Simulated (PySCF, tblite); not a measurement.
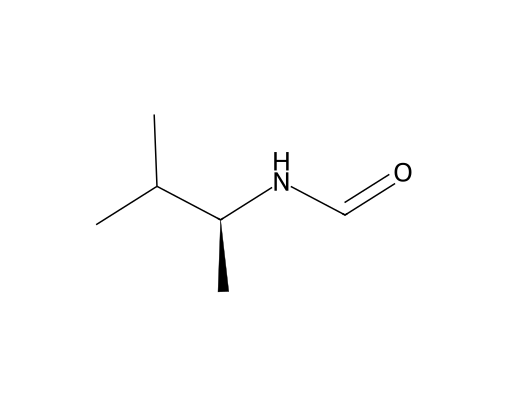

2D structure.

Question: Transcribe the drawing into SMILES.

Answer: CC(C)[C@H](C)NC=O

Question: What is the molecular formula?

Answer: C6H13NO.

Question: An optimisation with GFN2-xTB gave a structure of which point group?

Answer: C1.

The parts below concern this one geometry. Atoms keep their numbers from picture to picture. The computed structure is the end point of a GFN2-xTB optimisation. A GFN2-xTB frequency run at this geometry shows a minimum.

Quadrupole coupling

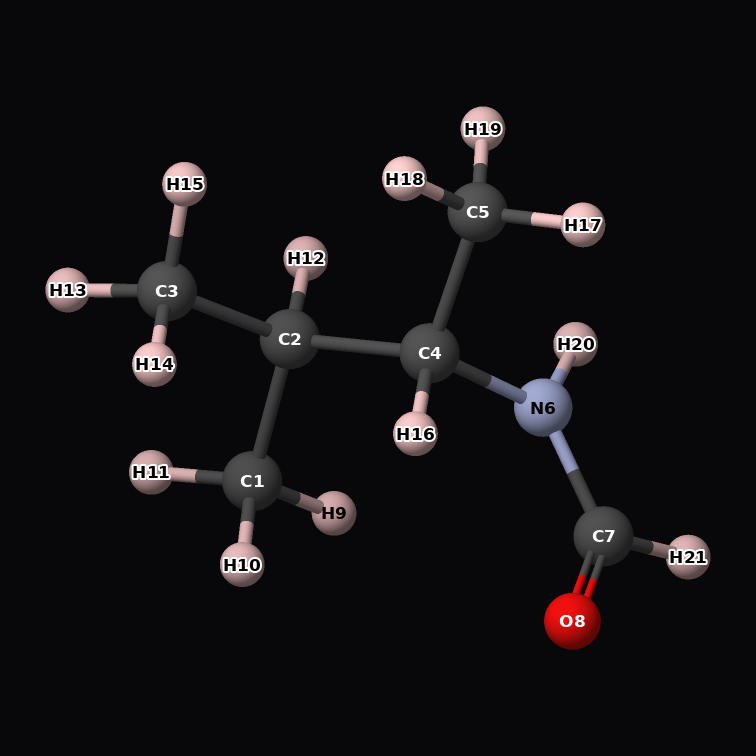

A GFN2-xTB frequency run at this geometry shows a minimum. Electric field gradients from the ground-state density, PBE0/pcSseg-1 (PySCF 2.14.0), non-relativistic apart from any core potentials.

Give the largest field-gradient component, the quadrupole coupling constant and the asymmetry for 14N at N6 (Q = 20.44 mb), 17O at O8 (Q = −25.6 mb), 2H at H9 (Q = 2.86 mb), 2H at H10 (Q = 2.86 mb), 2H at H11 (Q = 2.86 mb), 2H at H12 (Q = 2.86 mb).

```
atom  V_zz (a.u.)  e²qQ/h (MHz)     η
  N6       −0.929         −4.46  0.09
  O8       −1.571          9.45  0.03
  H9        0.316         0.212  0.02
 H10        0.313         0.210  0.03
 H11        0.316         0.212  0.02
 H12        0.294         0.197  0.02
```

NMR shielding

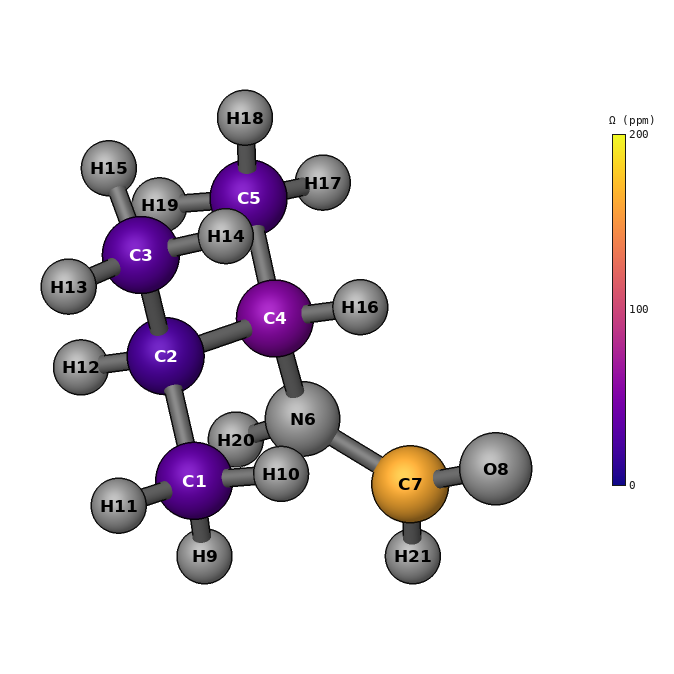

The C atoms are coloured by the span of their shielding tensor. A GFN2-xTB frequency run at this geometry shows a minimum. Level of theory: GIAO PBE0/pcSseg-1 NMR shielding, non-relativistic, gas phase (PySCF 2.14.0). Principal shieldings σ11 ≤ σ22 ≤ σ33, span Ω = σ33 − σ11, skew κ = 3(σiso − σ22)/Ω.

Question: Which C atom has the most anisotropic shielding?

Answer: C7, with a span of 163 ppm.

Give the shielding tensors of the C atoms.

```tsv
atom	σ11	σ22	σ33	σiso	Ω	κ
C1	149.9	156.7	186.3	164.3	36.4	0.63
C2	134.9	144.6	160.7	146.8	25.8	0.25
C3	152.0	157.1	186.2	165.1	34.2	0.70
C4	107.7	139.5	163.9	137.0	56.2	−0.13
C5	149.6	156.6	186.2	164.1	36.5	0.62
C7	−68.6	54.9	94.6	26.9	163.2	−0.51
```

Shieldings and span in ppm.

Electronic properties

A GFN2-xTB frequency run at this geometry shows a minimum. Level of theory: PBE0/pcSseg-1, gas phase (PySCF 2.14.0).

What does the calculation give?

- dipole moment: 3.85 D
- HOMO energy (Kohn–Sham orbital): −7.32 eV
- LUMO energy (Kohn–Sham orbital): 0.93 eV
- HOMO–LUMO gap: 8.25 eV

Wall time with 21 atoms in the input: PBE0/pcSseg-1 NMR shielding in PySCF, 28 s, on one thread of Intel Xeon 6975P-C. The hosts were shared with other jobs.
